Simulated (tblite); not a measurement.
**singlet [GeSiH5]+: levels of theory compared**

Wanted: a comparison of 3 runs (GFN2-xTB, GFN1-xTB, IPEA1-xTB) of singlet [GeSiH5]+. 

The results are computed with tblite 0.8.0.

15 further runs of the same task are left out: 15 set aside as unsound or not needed.

## 1. Starting point

The species is [GeSiH5]+ (7 atoms), meant as a singlet with charge +1. As SMILES of the parent species, `[SiH3][GeH2]`. The shape comes from GFN2-xTB, which is rough for such elements, and wasn't checked as a minimum. That shape belongs to the parent species and isn't relaxed for this state.

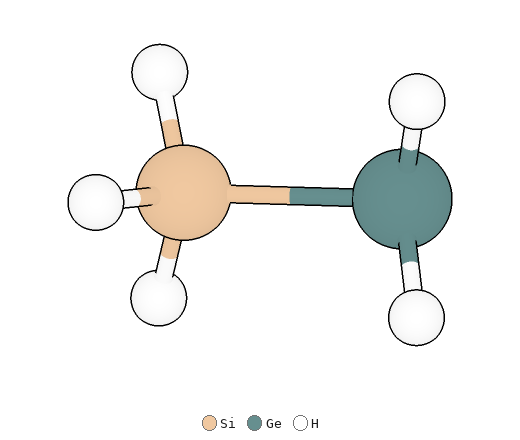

Viewed from a chosen angle; silicon light orange, germanium teal, hydrogen white.

## 2. Energy and forces at GFN2-xTB (run 1)

The input, calc.py:

```python
"""GFN2-xTB energy and gradient with ASE"""
import json
import numpy as np
from ase import Atoms
from ase.units import Bohr
from tblite.ase import TBLite
from ase.units import kcal, mol as mol_
from ase.units import Debye

atoms = Atoms(["Si", "Ge", "H", "H", "H", "H", "H"], positions=Bohr * np.array([
    [-1.110479, -0.816948, -1.190603],
    [2.194633, 1.592340, 0.694096],
    [-2.824819, -1.998329, 0.632189],
    [0.036887, -2.801557, -2.737552],
    [-2.588868, 0.868310, -2.807547],
    [0.883787, 3.332003, 2.687096],
    [3.408839, -0.175820, 2.722321],
]))
start = atoms.get_positions()

atoms.calc = TBLite(method="GFN2-xTB", charge=1, accuracy=0.1)
print(f"E: {atoms.get_potential_energy() / (kcal / mol_):.6f} kcal/mol")
print(f"Dipole: {np.linalg.norm(atoms.get_dipole_moment()) / Debye:.4f} D")
print("Charges:", np.round(atoms.get_charges(), 4))
print("Forces (eV/angstrom):")
for a, F in zip(atoms, atoms.get_forces()):
    print(f"{a.symbol:<2} {F[0]:11.6f} {F[1]:11.6f} {F[2]:11.6f}")
json.dump(dict(energy=atoms.get_potential_energy(), forces=atoms.get_forces().tolist(), dipole=atoms.get_dipole_moment().tolist(), charges=atoms.get_charges().tolist(),
               symbols=atoms.get_chemical_symbols(), start=start.tolist(), final=atoms.positions.tolist()), open("results.json", "w"))
```

The run is started by

```sh
python calc.py
```

Log:

```text
------------------------------------------------------------
  cycle        total energy    energy error   density error
------------------------------------------------------------
      1     -5.606106798782  -5.6451132E+00   5.3136661E-01
      2     -5.655206637808  -4.9099839E-02   2.8174193E-01
      3     -5.620146193083   3.5060445E-02   3.0154965E-01
      4     -5.717278656662  -9.7132464E-02   7.7382361E-02
      5     -5.716282658227   9.9599844E-04   5.9774279E-02
      6     -5.718431185410  -2.1485272E-03   1.2559132E-02
      7     -5.718387558636   4.3626775E-05   6.7160005E-03
      8     -5.718455925177  -6.8366541E-05   1.8681000E-03
      9     -5.718458080230  -2.1550527E-06   5.2471239E-04
     10     -5.718458213462  -1.3323245E-07   3.3424024E-04
     11     -5.718458242232  -2.8769530E-08   3.8774170E-05
     12     -5.718458235642   6.5896453E-09   5.8046110E-05
     13     -5.718458243283  -7.6408515E-09   1.3525470E-05
     14     -5.718458243318  -3.4678926E-11   3.6579642E-06
     15     -5.718458243340  -2.2176927E-11   9.8313116E-07
------------------------------------------------------------

 total:                                   0.006 sec
E: -3588.386724 kcal/mol
Dipole: 2.1243 D
Charges: [0.5216 0.285  0.059  0.0421 0.0413 0.0259 0.0252]
Forces (eV/angstrom):
Si   -1.172618   -0.868528   -1.592744
Ge   -0.434384   -0.299291    1.222455
H     0.199571    0.147204    0.565279
H     0.414024   -0.053096    0.029226
H     0.075520    0.416668    0.004590
H     0.388276    0.426593   -0.117418
H     0.529611    0.230451   -0.111389
```

Wall time 0.31 s (1 thread of Intel Xeon at 2.70GHz, shared host).

## 3. Energy and forces at GFN1-xTB (run 2)

The input, run.py:

```python
import json
import numpy as np
from tblite.interface import Calculator

symbols = ["Si", "Ge", "H", "H", "H", "H", "H"]
numbers = np.array([14, 32, 1, 1, 1, 1, 1])
positions = np.array([  # bohr
    [-1.110479, -0.816948, -1.190603],
    [2.194633, 1.592340, 0.694096],
    [-2.824819, -1.998329, 0.632189],
    [0.036887, -2.801557, -2.737552],
    [-2.588868, 0.868310, -2.807547],
    [0.883787, 3.332003, 2.687096],
    [3.408839, -0.175820, 2.722321],
])

tb = Calculator("GFN1-xTB", numbers, positions, charge=1, uhf=0)
tb.set("verbosity", 0)
tb.set("accuracy", 0.1)
sp = tb.singlepoint()

print(f"Energy: {sp.get('energy') * 27.211386:.8f} eV")
eps = np.atleast_2d(sp.get("orbital-energies")) * 27.211386
occ = np.atleast_2d(sp.get("orbital-occupations"))
filled = occ.sum(axis=0) if eps.shape[0] == 1 else occ[0]
homo = np.nonzero(filled > 0.5)[0].max()
print(f"HOMO {eps[0, homo]:.4f} eV")
if homo + 1 < eps.shape[1]:
    print(f"LUMO {eps[0, homo + 1]:.4f} eV, gap {eps[0, homo + 1] - eps[0, homo]:.4f} eV")
mu = sp.get("dipole") * 2.541746
print(f"Dipole moment: {np.linalg.norm(mu):.4f} D, components " + " ".join(f"{c:.4f}" for c in mu))
q = sp.get("charges")
g = sp.get("gradient")
print("atom     charge      dE/dx        dE/dy        dE/dz   (Eh/bohr)")
for i, s in enumerate(symbols):
    print(f"{s:<2}{i + 1:<3} {q[i]:9.4f} {g[i, 0]:12.7f} {g[i, 1]:12.7f} {g[i, 2]:12.7f}")
print(f"gradient norm {np.linalg.norm(g):.6f} Eh/bohr")
out = {k: np.asarray(sp.get(k)).tolist() for k in ("energy", "gradient", "charges", "dipole", "orbital-energies", "orbital-occupations")}
out.update(symbols=symbols, positions=(positions * 0.529177210903).tolist())
json.dump(out, open("results.json", "w"))
```

The run is started by

```sh
python run.py
```

Log:

```text
Energy: -155.02744783 eV
HOMO -16.9319 eV
LUMO -15.2446 eV, gap 1.6873 eV
Dipole moment: 3.3720 D, components 2.7335 1.9592 -0.2445
atom     charge      dE/dx        dE/dy        dE/dz   (Eh/bohr)
Si1      0.4885    0.0028847    0.0023148    0.0146843
Ge2      0.4761    0.0183419    0.0129117   -0.0264080
H 3      0.0227   -0.0042299   -0.0030348   -0.0073435
H 4      0.0113   -0.0039266    0.0029916    0.0018116
H 5      0.0107    0.0016966   -0.0047733    0.0022783
H 6     -0.0045   -0.0095054   -0.0022609    0.0075094
H 7     -0.0048   -0.0052613   -0.0081492    0.0074678
gradient norm 0.043256 Eh/bohr
```

Wall time 0.25 s (1 thread of Intel Xeon at 2.70GHz, shared host).

## 4. Energy and gradient at IPEA1-xTB (run 3)

The input, input.xyz:

```xyz
7
start geometry
Si    -0.587640    -0.432310    -0.630040
Ge     1.161350     0.842630     0.367300
H     -1.494830    -1.057470     0.334540
H      0.019520    -1.482520    -1.448650
H     -1.369970     0.459490    -1.485690
H      0.467680     1.763220     1.421950
H      1.803880    -0.093040     1.440590
```

The input, calc.py:

```python
"""IPEA1-xTB energy and gradient"""
import json
import numpy as np
from tblite.interface import Calculator
from tblite.interface import symbols_to_numbers

symbols = list(map(str, np.loadtxt("input.xyz", skiprows=2, usecols=0, dtype=str, ndmin=1)))
numbers = np.array(symbols_to_numbers(symbols))
positions = np.loadtxt("input.xyz", skiprows=2, usecols=(1, 2, 3), ndmin=2) / 0.52917721

tb = Calculator("IPEA1-xTB", numbers, positions, charge=1, uhf=0)
tb.set("verbosity", 0)
tb.set("accuracy", 0.1)
tb.add("spin-polarization", 1.0)
result = tb.singlepoint()

print(f"Total energy: {result.get('energy') * 27.211386:.8f} eV")
eps = np.atleast_2d(result.get("orbital-energies")) * 27.211386
occ = np.atleast_2d(result.get("orbital-occupations"))
filled = occ.sum(axis=0) if eps.shape[0] == 1 else occ[0]
homo = np.nonzero(filled > 0.5)[0].max()
print(f"HOMO {eps[0, homo]:.4f} eV")
if homo + 1 < eps.shape[1]:
    print(f"LUMO {eps[0, homo + 1]:.4f} eV, gap {eps[0, homo + 1] - eps[0, homo]:.4f} eV")
mu = result.get("dipole") * 2.541746
print(f"|mu|: {np.linalg.norm(mu):.4f} D, components " + " ".join(f"{c:.4f}" for c in mu))
q = result.get("charges")
g = result.get("gradient")
print("atom     charge      dE/dx        dE/dy        dE/dz   (Eh/bohr)")
for i, s in enumerate(symbols):
    print(f"{s:<2}{i + 1:<3} {q[i]:9.4f} {g[i, 0]:12.7f} {g[i, 1]:12.7f} {g[i, 2]:12.7f}")
print(f"gradient norm {np.linalg.norm(g):.6f} Eh/bohr")
out = {k: np.asarray(result.get(k)).tolist() for k in ("energy", "gradient", "charges", "dipole", "orbital-energies", "orbital-occupations")}
out.update(symbols=symbols, positions=(positions * 0.529177210903).tolist())
json.dump(out, open("results.json", "w"))
```

The run is started by

```sh
python calc.py
```

Log:

```text
Total energy: -174.23609545 eV
HOMO -17.5523 eV
LUMO -15.8675 eV, gap 1.6848 eV
|mu|: 1.4518 D, components 1.1528 0.8167 -0.3343
atom     charge      dE/dx        dE/dy        dE/dz   (Eh/bohr)
Si1      0.4986   -0.0043885   -0.0029396    0.0121023
Ge2      0.0436    0.0377609    0.0269280   -0.0248053
H 3      0.0891   -0.0100546   -0.0072382   -0.0103229
H 4      0.0778   -0.0071259   -0.0006668   -0.0010841
H 5      0.0772   -0.0026963   -0.0067233   -0.0006000
H 6      0.1070   -0.0126904    0.0035628    0.0123422
H 7      0.1067   -0.0008052   -0.0129230    0.0123678
gradient norm 0.062870 Eh/bohr
```

Wall time 0.28 s (1 thread of Intel Xeon at 2.70GHz, shared host).

## 5. All runs side by side

```tsv
run	level	spin polarization	energy (Eh)	largest force (eV/Å)	wall time
1	GFN2-xTB	–	-5.718458	2.160	0.31 s
2	GFN1-xTB	–	-5.697154	1.782	0.25 s
3	IPEA1-xTB	1	-6.403058	2.705	0.28 s
```

## 6. Summary of results

```
                       quantity        value
            run 3: total energy  -6.40306 Eh
             run 3: HOMO energy    -17.55 eV
             run 3: LUMO energy    -15.87 eV
           run 3: HOMO–LUMO gap      1.68 eV
run 3: largest force on an atom   2.705 eV/Å
```

**Reading.** Force-field and semi-empirical energies have zeros of their own, so their totals don't compare. All runs together took 0.84 s, the longest 0.31 s.
